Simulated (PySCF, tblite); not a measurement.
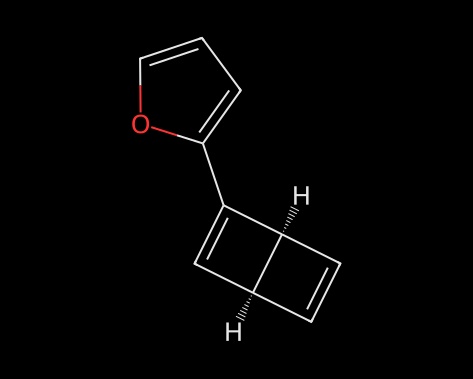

A structural formula.

Transcribe the drawing into SMILES.

Answer. C1=C[C@@H]2C(c3ccco3)=C[C@H]12

Give the formula, hydrogens included.

Answer. C10H8O.

An optimisation with GFN2-xTB gave a structure of which point group?

Answer. C1.

More results for the same structure follow; atom numbers are the same in all pictures, views and colours differ. The geometry was computed by an optimisation with GFN2-xTB. A GFN2-xTB frequency run at this geometry shows a minimum.

**Shape**

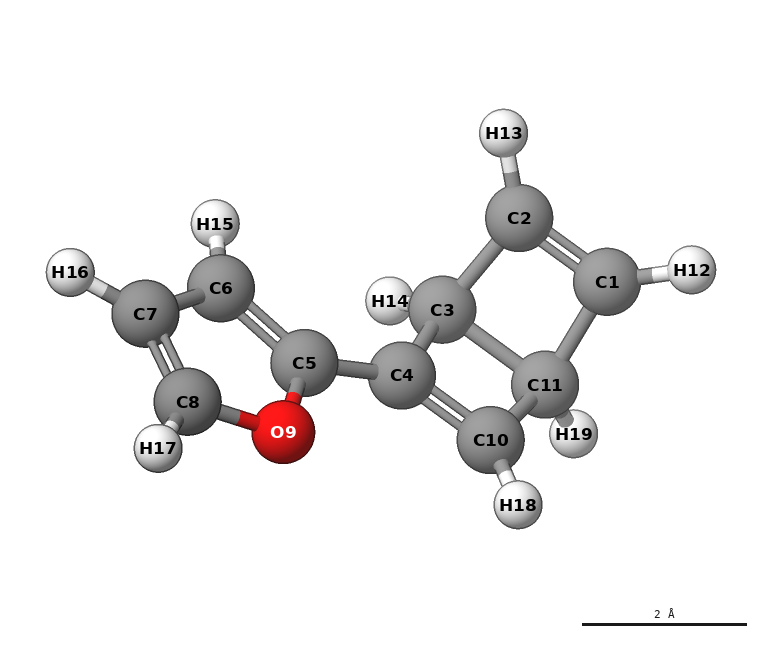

Atoms carry their numbers in the input. A GFN2-xTB frequency run at this geometry shows a minimum.

List the bonds and their lengths. Leave out bonds to hydrogen.

```csv
bond,length (Å),order
C1–C2,1.329,double
C1–C11,1.514,single
C2–C3,1.511,single
C3–C4,1.518,single
C3–C11,1.557,single
C4–C5,1.427,single
C4–C10,1.343,double
C5–C6,1.375,aromatic
C5–O9,1.355,aromatic
C6–C7,1.411,aromatic
C7–C8,1.362,aromatic
C8–O9,1.341,aromatic
C10–C11,1.509,single
```

**Quadrupole coupling**

A GFN2-xTB frequency run at this geometry shows a minimum. Electric field gradients from the ground-state density, PBE0/pcSseg-1 (PySCF 2.14.0), non-relativistic apart from any core potentials.

Give the largest field-gradient component, the quadrupole coupling constant and the asymmetry for 17O at O9 (Q = −25.6 mb).

| atom | V_zz (a.u.) | e²qQ/h (MHz) | η |
| --- | --- | --- | --- |
| O9 | 1.447 | −8.70 | 0.05 |

**Ring current**

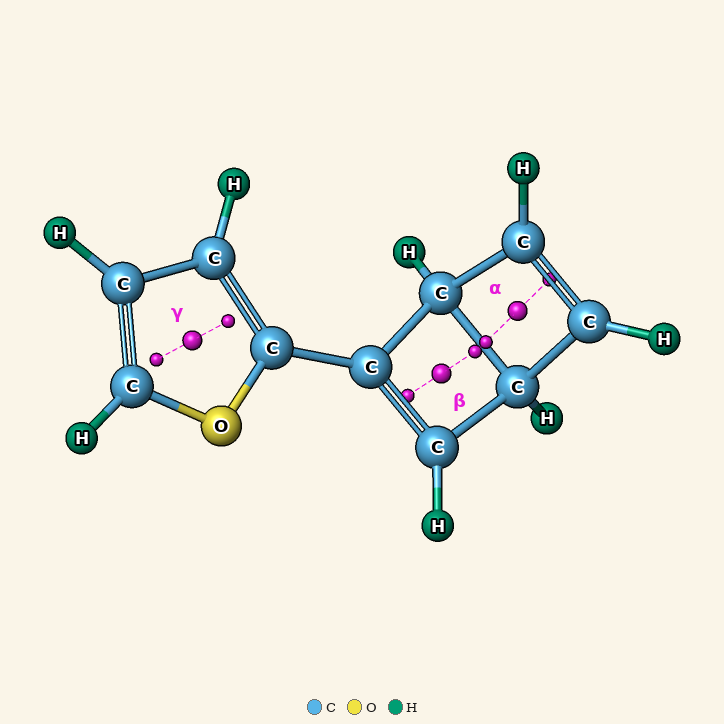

The small points mark where nucleus-independent chemical shifts (NICS) were computed: at the centre of each lettered ring and 1 Å above and below it. A GFN2-xTB frequency run at this geometry shows a minimum. Method: GIAO PBE0/pcSseg-1 NMR shielding, non-relativistic, gas phase (PySCF 2.14.0).

Give NICS(0), NICS(1) and the out-of-plane component NICS(1)zz for each ring (means of the two sides).

```
ring  members  NICS(0)  NICS(1)  NICS(1)zz
   α       C4     −0.9     −2.1       −2.1
   β       C4     −2.5     −2.2       −1.5
   γ      C4O    −11.2     −9.9      −24.9
```

Values in ppm.

What do the values say about the ring currents?

Answer. Ring γ: diatropic, as in an aromatic ring. NICS is one index among several.

**Electronic properties**

A GFN2-xTB frequency run at this geometry shows a minimum. Method: PBE0/pcSseg-1, gas phase (PySCF 2.14.0).

What is the dipole moment?

Answer. 0.69 D.

Estimate the LUMO energy (Kohn–Sham orbital).

Answer. −0.98 eV.

What is the HOMO energy (Kohn–Sham orbital)?

Answer. −5.96 eV.

Wall-clock with 19 atoms in the input: PBE0/pcSseg-1 NMR shielding in PySCF, 58 s, on one thread of Intel Xeon Platinum 8488C. The hosts were shared with other jobs.
